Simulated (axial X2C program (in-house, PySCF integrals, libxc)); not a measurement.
# Relativistic diatomic calculation, with input and output: RfP

RfP, single determinant with Ω = 1/2. Level asked for: LDA, two-component X2C with atomic mean-field Coulomb and Gaunt terms, Rf dyall-cv3z, P dyall-v3z (cores contracted) (axial X2C program (in-house, PySCF integrals, libxc)).

**What the run reported**

```tsv
quantity	value
outcome	not converged in a step after the SCF shown
hardware	1 thread of Arm Neoverse V1, 24 GiB of memory available, shared host
wall time	5.7 s
peak memory	0.71 GiB
```

**What went wrong**

The SCF whose log is shown converged, but a later step did not. The run therefore gave no full result.

**The input**
```
{"zs": [104, 15], "q": 0, "bas": ["dyall-cv3z", "dyall-v3z"], "levels": ["PBE0", "HF", "LDA"], "cc": true, "r0": 2.42, "thr": -1.0, "nmax": 90, "npts": 10, "nst": 2, "ntry": 6}
```

The line is the task of a batch: nuclear charges, charge, bases, the levels to run, a first guess of the distance and further settings. This report covers LDA with spin-orbit coupling. The log is that of the reference distance 2.261 Å.

Launched within a batch (the task file carries these settings):
```bash
python <driver script> task.json out
```

**The program's output**
```
two-component X2C + atomic mean field  LDA
basis functions 268  fitting functions 1255  grid points 5080
iter        total energy     max residual
   1     -38960.089048244     5.38e+00
   2     -38960.112323914     5.82e-02
   3     -38960.117343335     1.20e+00
   4     -38960.118518731     1.19e-01
   5     -38960.120025173     4.30e-01
   6     -38960.120365659     7.50e-02
   7     -38960.120393340     9.96e-02
   8     -38960.120453902     3.03e-02
   9     -38960.120457686     4.63e-04
  10     -38960.120458288     3.37e-03
  11     -38960.120458382     4.57e-04
  12     -38960.120458423     7.82e-04
  13     -38960.120458428     1.12e-05
converged
one-electron -53341.52983399  Coulomb 14683.87965797  exact exchange 0.00000000  xc functional -619.98491920  nuclear repulsion 365.11121143  atomic mean-field constant -47.59657463
```

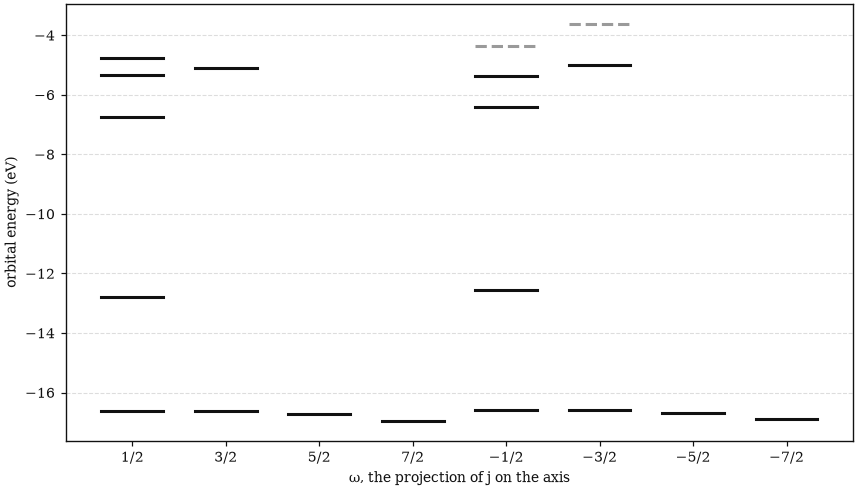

Figure 1. Orbital energies near the frontier at 2.26 Å, filled (solid) and empty (dashed). The highest filled spinor (1/2; 43 % Rf d, 33 % P p) lies at −4.76 eV, the lowest empty one (−1/2; 44 % Rf d, 28 % P p) at −4.35 eV.
